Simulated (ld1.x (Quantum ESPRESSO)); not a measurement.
# Mn: generating and testing a PAW potential

Task: generate the file, and judge it by its errors in other configurations, its logarithmic derivatives, its ghosts and its cutoff.

The numbers are computed with ld1.x (Quantum ESPRESSO) 7.5 (PBEsol, scalar-relativistic, spin-unpolarised reference atom).

## Step 1: The atom and the settings

The settings as typed:

```
element                 : manganese (Mn, Z = 25)
type                    : PAW
frozen core             : [Ar]
valence charge          : 7
reference configuration : 3d5 4s1 4p0 (charge +1)
partial waves           : 4s (bound): rcut 1.80, rcutus 2.35 bohr; 4s channel at -0.3 Ry: rcut 1.80, rcutus 2.35 bohr; 4p (bound, empty): rcut 2.45, rcutus 3.10 bohr; 4p channel at -0.2 Ry: rcut 2.45, rcutus 3.10 bohr; 3d (bound): rcut 0.70, rcutus 0.90 bohr; 3d channel at -0.35 Ry: rcut 0.70, rcutus 0.90 bohr
local potential         : all-electron potential smoothed inside 2.80 bohr (lloc = -2)
core correction         : Bessel-smoothed model core, default radius (core density twice the valence density)
augmentation charge     : GAUSS, radius 0.50 bohr
```

An earlier all-electron run gives the scale for the radii.

All-electron outer shells of the reference configuration (PBEsol, scalar-relativistic, ld1.x):

| shell | level (eV) | outermost node (bohr) | outermost maximum (bohr) |
| --- | --- | --- | --- |
| 3s | -93.87 | 0.34 | 0.74 |
| 3p | -62.72 | 0.31 | 0.75 |
| 3d | -14.93 | – | 0.76 |
| 4s | -11.88 | 1.05 | 2.38 |
| 4p | -7.16 | 1.15 | 2.95 |

## Step 2: Generation

Mn.in

```
 &input
   title='Mn', zed=25., rel=1, dft='PBESOL', iswitch=3,
   config='[Ar] 3d5 4s1 4p0',
   nld=3, rlderiv=3.35, eminld=-3.0, emaxld=5.0, deld=0.02
 /
 &inputp
   pseudotype=3, lpaw=.true., tm=.true., lloc=-2, rcloc=2.80,
   nlcc=.true., new_core_ps=.true.,
   which_augfun='GAUSS', rmatch_augfun=0.50,
   file_pseudopw='Mn.UPF', file_wfcaegen='ae.wfc', file_wfcncgen='nc.wfc', file_beta='beta', file_chi='chi', file_wfcusgen='us.wfc'
 /
6
4S  1  0   1.00   0.00  1.80  2.35  0.0
4S  1  0   0.00  -0.30  1.80  2.35  0.0
4P  2  1   0.00   0.00  2.45  3.10  0.0
4P  2  1   0.00  -0.20  2.45  3.10  0.0
3D  3  2   5.00   0.00  0.70  0.90  0.0
3D  3  2   0.00  -0.35  0.70  0.90  0.0
 &test
   configts(1)='3d5 4s1 4p0'
 /
```

On the command line:

```
ld1.x < Mn.in > Mn.out
```

The output, Mn.out (without the banner and most projector matrices):

```text
     Program LD1 v.7.5
     --------------------------- All-electron run ----------------------------

     Mn
     scalar relativistic calculation

     atomic number is 25.00
     dft =PBESOL   lsd =0 sic =0 latt =0  beta=0.20 tr2=1.0E-14
     Exchange-correlation= PBESOL
                           (   1   4  10   8   0   0   0)
     mesh =1187 r(mesh) = 100.09544 a.u. xmin = -7.00 dx = 0.01250
     1 Ry =  13.60569312 eV, c = 137.03599908

     n l     nl                  e(Ry)          e(Ha)          e(eV)
     1 0     1S 1( 2.00)      -472.6645      -236.3323     -6430.9285
     2 0     2S 1( 2.00)       -55.2135       -27.6067      -751.2177
     2 1     2P 1( 6.00)       -46.8837       -23.4418      -637.8852
     3 0     3S 1( 2.00)        -6.8996        -3.4498       -93.8741
     3 1     3P 1( 6.00)        -4.6102        -2.3051       -62.7251
     3 2     3D 1( 5.00)        -1.0976        -0.5488       -14.9340
     4 0     4S 1( 1.00)        -0.8730        -0.4365       -11.8775
     4 1     4P 1( 0.00)        -0.5259        -0.2629        -7.1546

     final scf error:  2.1E-15 reached in  28 iterations

     Etot =   -2313.711153 Ry,   -1156.855577 Ha,  -31479.643927 eV

     Ekin =    2338.999554 Ry,    1169.499777 Ha,   31823.710148 eV
     Encl =   -5511.629976 Ry,   -2755.814988 Ha,  -74989.546064 eV
     Eh   =     960.093897 Ry,     480.046949 Ha,   13062.742937 eV
     Exc  =    -101.174629 Ry,     -50.587314 Ha,   -1376.550949 eV

     normalization and overlap integrals

     s(1S/1S) =  1.000000  <r> =   0.0609  <r2> =    0.0050  r(max) =   0.0400
     s(2S/2S) =  1.000000  <r> =   0.2797  <r2> =    0.0924  r(max) =   0.2331
     s(2P/2P) =  1.000000  <r> =   0.2472  <r2> =    0.0752  r(max) =   0.1885
     s(3S/3S) =  1.000000  <r> =   0.8527  <r2> =    0.8396  r(max) =   0.7361
     s(3P/3P) =  1.000000  <r> =   0.9052  <r2> =    0.9669  r(max) =   0.7547
     s(3D/3D) =  1.000000  <r> =   1.1867  <r2> =    1.8597  r(max) =   0.7642
     s(4S/4S) =  1.000000  <r> =   2.7969  <r2> =    8.9410  r(max) =   2.3836
     s(4P/4P) =  1.000000  <r> =   3.5211  <r2> =   14.2841  r(max) =   2.9480

     ------------------------ End of All-electron run ------------------------

     --------------------- Generating PAW atomic setup --------------------

      Generating local potential from pseudized AE potential:
      Matching radius rcloc =   2.8000
      Enforcing V''(0)=0 (lloc=-2)

      Local pseudo, rcloc= 2.804 Estimated cut-off energy=     3.72 Ry

      Computing core charge for nlcc:

       r > 1.07 : true rho core
      Core charge pseudized with two Bessel functions
      Integrated core pseudo-charge :  10.43
      Wfc-us  4S rcutus= 2.354  Estimated cut-off energy=     7.99 Ry
      Wfc-us  4S rcutus= 2.354  Estimated cut-off energy=     8.89 Ry
      Wfc-us  4P rcutus= 3.099  Estimated cut-off energy=     7.88 Ry
      Wfc-us  4P rcutus= 3.099  Estimated cut-off energy=     8.54 Ry
      Wfc-us  3D rcutus= 0.910  Estimated cut-off energy=   135.24 Ry
      Wfc-us  3D rcutus= 0.910  Estimated cut-off energy=   137.33 Ry

     Required augmentation: GAUSS   radius:    0.500000
     Message from routine us2paw:
     GAUSS augmentation functions are ususally harder than BESSEL; use BESSEL instead unless you have discontinuity in local potential

     Estimated PAW energy = -120.790451 Ryd

     The PAW screened D coefficients
     0.32463     0.29741     0.00000     0.00000     0.00000     0.00000
     0.29741     0.27217     0.00000     0.00000     0.00000     0.00000
     0.00000     0.00000     0.13156     0.10713     0.00000     0.00000
     0.00000     0.00000     0.10713     0.08775     0.00000     0.00000
     0.00000     0.00000     0.00000     0.00000    -8.49316    -6.34840
     0.00000     0.00000     0.00000     0.00000    -6.34840    -4.83377

     The PAW descreened D coefficients (US)
    -0.01226    -0.01626     0.00000     0.00000     0.00000     0.00000
    -0.01626    -0.01978     0.00000     0.00000     0.00000     0.00000
     0.00000     0.00000    -0.21891    -0.18709     0.00000     0.00000
     0.00000     0.00000    -0.18709    -0.15970     0.00000     0.00000
     0.00000     0.00000     0.00000     0.00000    -8.35396    -6.22914
     0.00000     0.00000     0.00000     0.00000    -6.22914    -4.73257

     ------------------- End of pseudopotential generation -------------------

     [... the all-electron block is printed once more ...]


     Computing logarithmic derivative in   3.36152
     Computing logarithmic derivative in   3.36152
     Computing the partial wave expansion
     R is outside the sphere for l=    0 j= 0.00
     R is outside the sphere for l=    0 j= 0.00
     R is outside the sphere for l=    1 j= 0.00
     R is outside the sphere for l=    1 j= 0.00
     R is outside the sphere for l=    2 j= 0.00
     R is outside the sphere for l=    2 j= 0.00

     ---------------------- Testing the pseudopotential ----------------------

     Mn
     scalar relativistic calculation

     atomic number is 25.00   valence charge is  7.00
     dft = SLA  PW   PSX  PSC   lsd =0 sic =0 latt =0  beta=0.20 tr2=1.0E-14
     mesh =1187 r(mesh) = 100.09544 xmin = -7.00 dx = 0.01250

     n l     nl             e AE (Ry)        e PS (Ry)    De AE-PS (Ry)
     3 2     3D   1( 5.00)       -1.09763       -1.09763        0.00000
     1 0     4S   1( 1.00)       -0.87298       -0.87298        0.00000
     2 1     4P   1( 0.00)       -0.52585       -0.52585        0.00000

     eps = 5.9E-18  iter =  4

     Etot =   -2313.711153 Ry,   -1156.855577 Ha,  -31479.643927 eV
     Etotps =  -120.790452 Ry,     -60.395226 Ha,   -1643.437827 eV

     Ekin =      65.680982 Ry,      32.840491 Ha,     893.635290 eV
     Encl =    -109.387194 Ry,     -54.693597 Ha,   -1488.288586 eV
     Ehrt =      24.090386 Ry,      12.045193 Ha,     327.766403 eV
     Ecxc =    -101.174627 Ry,     -50.587314 Ha,   -1376.550933 eV
     (Ecc =     -19.384577 Ry,      -9.692289 Ha,    -263.740612 eV)

     ---------------------- End of pseudopotential test ----------------------
```

It took 1.4 s on 1 thread, shared host. This counts the later configuration tests of the new file too.

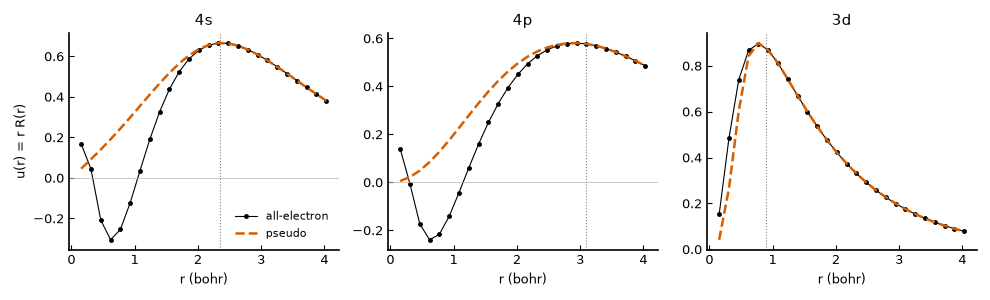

Bound waves of the atom and their pseudo partners (4s, 4p, 3d), with the matching radii dotted. The curves join 26 sampled radii, too few to resolve the innermost nodes.

## Step 3: Configuration tests

Mn.test.in

```
 &input
   title='Mn', zed=25., rel=1, dft='PBESOL', iswitch=2,
   config='[Ar] 3d5 4s1 4p0'
 /
 &test
   file_pseudo='Mn.UPF', nconf=8,
   configts(1)='3d5 4s1 4p0',
   configts(2)='3d5 4s2 4p0',
   configts(3)='3d5 4s0 4p0',
   configts(4)='3d4 4s0 4p0',
   configts(5)='3d3 4s0 4p0',
   configts(6)='3d6 4s0 4p0',
   configts(7)='3d4 4s2 4p0',
   configts(8)='3d6 4s1 4p0'
 /
```

On the command line:

```
ld1.x < Mn.test.in > Mn.test.out
```

Mn.test.out, the pseudopotential blocks, each with the warnings that came before it:

```text
     ---------------------- Testing the pseudopotential ----------------------

     Mn
     scalar relativistic calculation

     atomic number is 25.00   valence charge is  7.00
     dft =SLA  PW   PSX  PSC   lsd =0 sic =0 latt =0  beta=0.20 tr2=1.0E-14
     mesh =1187 r(mesh) = 100.09544 xmin = -7.00 dx = 0.01250

     n l     nl             e AE (Ry)        e PS (Ry)    De AE-PS (Ry)
     3 2     3D   1( 5.00)       -1.09763       -1.09763        0.00000
     1 0     4S   1( 1.00)       -0.87298       -0.87298        0.00000
     2 1     4P   1( 0.00)       -0.52585       -0.52585        0.00000

     eps = 2.2E-17  iter =  4

     Etot =   -2313.711153 Ry,   -1156.855577 Ha,  -31479.643927 eV
     Etotps =  -120.790452 Ry,     -60.395226 Ha,   -1643.437826 eV

     Ekin =      65.680982 Ry,      32.840491 Ha,     893.635290 eV
     Encl =    -109.387193 Ry,     -54.693597 Ha,   -1488.288586 eV
     Ehrt =      24.090386 Ry,      12.045193 Ha,     327.766403 eV
     Ecxc =    -101.174627 Ry,     -50.587314 Ha,   -1376.550933 eV
     (Ecc =     -19.384577 Ry,      -9.692289 Ha,    -263.740612 eV)

     ---------------------- End of pseudopotential test ----------------------

     ---------------------- Testing the pseudopotential ----------------------

     Mn
     [...]
     n l     nl             e AE (Ry)        e PS (Ry)    De AE-PS (Ry)
     3 2     3D   1( 5.00)       -0.49935       -0.50046        0.00111
     1 0     4S   1( 2.00)       -0.37665       -0.37643       -0.00022
     2 1     4P   1( 0.00)       -0.09902       -0.09897       -0.00005

     eps = 8.9E-15  iter = 14

     Etot =   -2314.330920 Ry,   -1157.165460 Ha,  -31488.076280 eV
     Etotps =  -121.410140 Ry,     -60.705070 Ha,   -1651.869108 eV
     dEtot_ae =      -0.619766 Ry
     dEtot_ps =      -0.619688 Ry,   Delta E=      -0.000079 Ry

     [...]
     ---------------------- End of pseudopotential test ----------------------

     ---------------------- Testing the pseudopotential ----------------------

     Mn
     [...]
     n l     nl             e AE (Ry)        e PS (Ry)    De AE-PS (Ry)
     3 2     3D   1( 5.00)       -1.78459       -1.78471        0.00012
     1 0     4S   1( 0.00)       -1.41309       -1.41396        0.00087
     2 1     4P   1( 0.00)       -1.00490       -1.00547        0.00056

     eps = 4.3E-15  iter =  6

     Etot =   -2312.571083 Ry,   -1156.285542 Ha,  -31464.132484 eV
     Etotps =  -119.649944 Ry,     -59.824972 Ha,   -1627.920419 eV
     dEtot_ae =       1.140070 Ry
     dEtot_ps =       1.140508 Ry,   Delta E=      -0.000438 Ry

     [...]
     ---------------------- End of pseudopotential test ----------------------

     Warning: n=3, l=2 expected 0 nodes, found 1
     ---------------------- Testing the pseudopotential ----------------------

     Mn
     [...]
     n l     nl             e AE (Ry)        e PS (Ry)    De AE-PS (Ry)
     3 2     3D   1( 4.00)       -3.02539       -3.09037        0.06498  !
     1 0     4S   1( 0.00)       -2.19616       -2.20802        0.01187  !
     2 1     4P   1( 0.00)       -1.70098       -1.71256        0.01159  !

     eps = 7.9E-15  iter =  9

     Etot =   -2310.183860 Ry,   -1155.091930 Ha,  -31431.652658 eV
     Etotps =  -117.235432 Ry,     -58.617716 Ha,   -1595.069316 eV
     dEtot_ae =       3.527293 Ry
     dEtot_ps =       3.555020 Ry,   Delta E=      -0.027727 Ry

     [...]
     ---------------------- End of pseudopotential test ----------------------

     ---------------------- Testing the pseudopotential ----------------------

     Mn
     [...]
     n l     nl             e AE (Ry)        e PS (Ry)    De AE-PS (Ry)
     3 2     3D   1( 3.00)       -4.46030       -4.65307        0.19277  !
     1 0     4S   1( 0.00)       -3.08143       -3.12937        0.04794  !
     2 1     4P   1( 0.00)       -2.50771       -2.56457        0.05686  !

     eps = 7.5E-18  iter =  7

     Etot =   -2306.455933 Ry,   -1153.227966 Ha,  -31380.931622 eV
     Etotps =  -113.383479 Ry,     -56.691739 Ha,   -1542.660819 eV
     dEtot_ae =       7.255221 Ry
     dEtot_ps =       7.406973 Ry,   Delta E=      -0.151753 Ry

     [...]
     ---------------------- End of pseudopotential test ----------------------

     ---------------------- Testing the pseudopotential ----------------------

     Mn
     [...]
     n l     nl             e AE (Ry)        e PS (Ry)    De AE-PS (Ry)
     3 2     3D   1( 6.00)       -0.78486       -0.77483       -0.01003  !
     1 0     4S   1( 0.00)       -0.75452       -0.75890        0.00438
     2 1     4P   1( 0.00)       -0.44116       -0.44487        0.00371

     eps = 3.5E-15  iter = 10

     Etot =   -2313.833008 Ry,   -1156.916504 Ha,  -31481.301851 eV
     Etotps =  -120.903422 Ry,     -60.451711 Ha,   -1644.974863 eV
     dEtot_ae =      -0.121855 Ry
     dEtot_ps =      -0.112970 Ry,   Delta E=      -0.008885 Ry

     [...]
     ---------------------- End of pseudopotential test ----------------------

     ---------------------- Testing the pseudopotential ----------------------

     Mn
     [...]
     n l     nl             e AE (Ry)        e PS (Ry)    De AE-PS (Ry)
     3 2     3D   1( 4.00)       -1.48828       -1.52616        0.03788  !
     1 0     4S   1( 2.00)       -0.99860       -1.00067        0.00207
     2 1     4P   1( 0.00)       -0.61280       -0.61421        0.00141

     eps = 3.7E-16  iter =  9

     Etot =   -2313.359785 Ry,   -1156.679892 Ha,  -31474.863311 eV
     Etotps =  -120.422990 Ry,     -60.211495 Ha,   -1638.438253 eV
     dEtot_ae =       0.351369 Ry
     dEtot_ps =       0.367462 Ry,   Delta E=      -0.016093 Ry

     [...]
     ---------------------- End of pseudopotential test ----------------------

     ---------------------- Testing the pseudopotential ----------------------

     Mn
     [...]
     n l     nl             e AE (Ry)        e PS (Ry)    De AE-PS (Ry)
     3 2     3D   1( 6.00)       -0.24924       -0.24392       -0.00531  !
     1 0     4S   1( 1.00)       -0.30431       -0.30730        0.00299
     2 1     4P   1( 0.00)       -0.06519       -0.06688        0.00169

     eps = 1.3E-16  iter = 11

     Etot =   -2314.357796 Ry,   -1157.178898 Ha,  -31488.441945 eV
     Etotps =  -121.432001 Ry,     -60.716000 Ha,   -1652.166535 eV
     dEtot_ae =      -0.646642 Ry
     dEtot_ps =      -0.641548 Ry,   Delta E=      -0.005094 Ry

     [...]
     ---------------------- End of pseudopotential test ----------------------
```

Energies count from the reference configuration 3d5 4s1 4p0; the error is all-electron less pseudo. A star marks tests that logged a warning.

| valence configuration | charge | ΔE all-electron (eV) | error AE − PS (meV) |
| --- | --- | --- | --- |
| 3d5 4s2 4p0 | 0 | -8.432 | -1.1 |
| 3d5 4s0 4p0 | +2 | 15.511 | -6.0 |
| 3d4 4s0 4p0 * | +3 | 47.991 | -377 |
| 3d3 4s0 4p0 | +4 | 98.712 | -2065 |
| 3d6 4s0 4p0 | +1 | -1.658 | -121 |
| 3d4 4s2 4p0 | +1 | 4.781 | -219 |
| 3d6 4s1 4p0 | 0 | -8.798 | -69 |

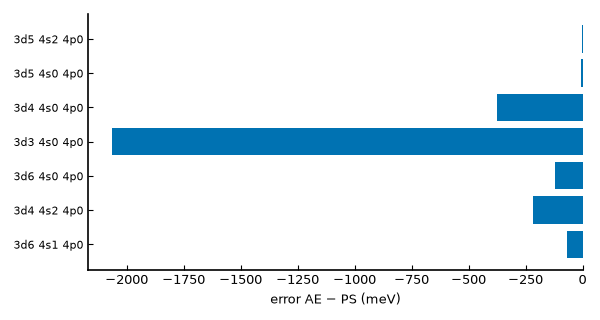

Error of the potential in each test configuration.

## Step 4: Does it scatter like the atom?

Taken from the files of the generation run. The phase is arctan(r·u′/u) with u = r·R, unwrapped, with energies in Ry. A pole is an energy at which the radial function vanishes at the test radius. The pseudo phase is shifted by a multiple of π to meet the all-electron one at the reference energy. Levels narrower than the energy grid can be missing from the poles. The last column is the largest difference on the grid between −1 and +1 Ry.

```tsv
channel	radius (bohr)	reference (Ry)	poles AE	poles PS	window around the reference with phases within 0.05 rad (Ry)	largest difference near zero (rad)
s	3.36	-0.87	-0.24, 4.29	-0.24, 3.85	below 1.6	0.001
p	3.36	-0.53	0.46	0.46, 4.24	below 2.0	0.001
d	3.36	-1.10	-1.06, 1.73	-1.06, 1.75	below 3.1	0.003
```

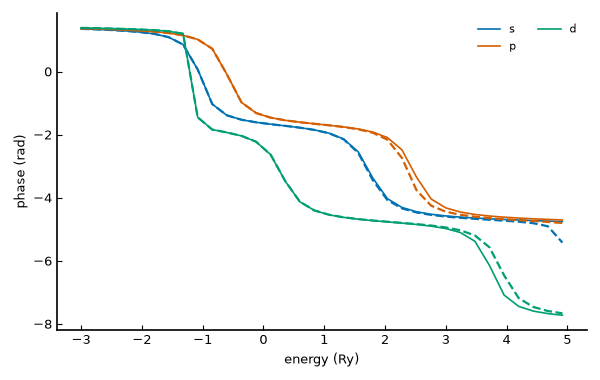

All-electron (solid) and pseudo (dashed) phases against energy.

## Step 5: Plane-wave convergence, by spherical Bessel functions

A separate test, outside the generator: the pseudo-atom's Hamiltonian at the reference potential is diagonalised in spherical Bessel functions j_l(qr) that vanish at 20 bohr, with q² up to the cutoff.

All-electron valence levels (Ry): 4s -0.8730, 4p -0.5259, 3d -1.0976. The lowest levels of each channel (Ry) by cutoff; the last column sums, over occupied levels, occupation times the distance from the level at 400 Ry. A positive value at high cutoff is not a bound level.

```tsv
cutoff (Ry)	s #1	p #1	d #1	f #1	Σ f·Δε (mRy)
8	-0.8728	-0.5258	-0.2518	-0.0551	4229.7
15	-0.8730	-0.5259	-0.2758	-0.0551	4109.6
25	-0.8730	-0.5259	-0.3129	-0.0551	3924.0
40	-0.8730	-0.5259	-0.4623	-0.0551	3177.0
55	-0.8730	-0.5259	-0.7323	-0.0551	1827.0
70	-0.8730	-0.5259	-0.9428	-0.0551	774.3
100	-0.8730	-0.5259	-1.0819	-0.0551	78.9
140	-0.8730	-0.5259	-1.0968	-0.0551	4.6
200	-0.8730	-0.5259	-1.0975	-0.0551	1.1
230	-0.8730	-0.5259	-1.0976	-0.0551	0.4
300	-0.8730	-0.5259	-1.0977	-0.0551	0.2
400	-0.8730	-0.5259	-1.0977	-0.0551	0.0
```

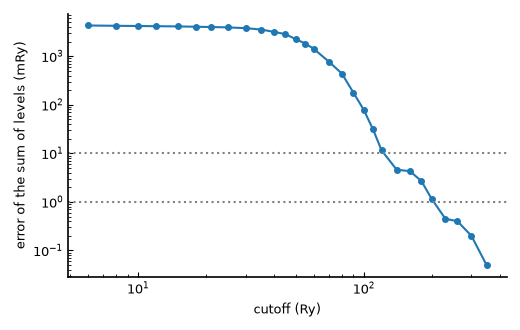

Occupation-weighted error of the valence levels against the cutoff; the dotted lines mark 10 and 1 mRy.

The sum stays within 10 mRy from 140 Ry and within 1 mRy from 230 Ry. The sum leaves out empty levels, which can need more. Ghost test: no level below the all-electron spectrum of its channel (s, p, d, f tested).

## Step 6: Outcome

```
                                                quantity                       value
               cutoffs for 10 and 1 mRy, occupied levels           140 Ry and 230 Ry
                                            bound ghosts                  none found
                            largest test error (AE − PS)  -2065 meV, for 3d3 4s0 4p0
largest phase difference near zero energy, channels read                   0.003 rad
         lowest eigenvalue of the overlap (Bessel basis)                   0.402 (s)
```

**Reading.** The worst unpolarised test, 3d3 4s0 4p0, is off by 2065 meV on 98.7 eV; by total energies transferability rates as poor. That test lies far up in energy; among those under 40 eV, nearer to bonding, the largest error is 219 meV. The potential is very hard: the looser tolerance needs 140 Ry. The slowest occupied level is 3d: taken alone it needs 140 Ry to come within 1 mRy, against 8 Ry for 4s. No bound ghost shows below the valence levels. Near zero energy the phases of the channels with partial waves agree within 0.003 rad. All of this concerns the isolated atom, not yet a solid.
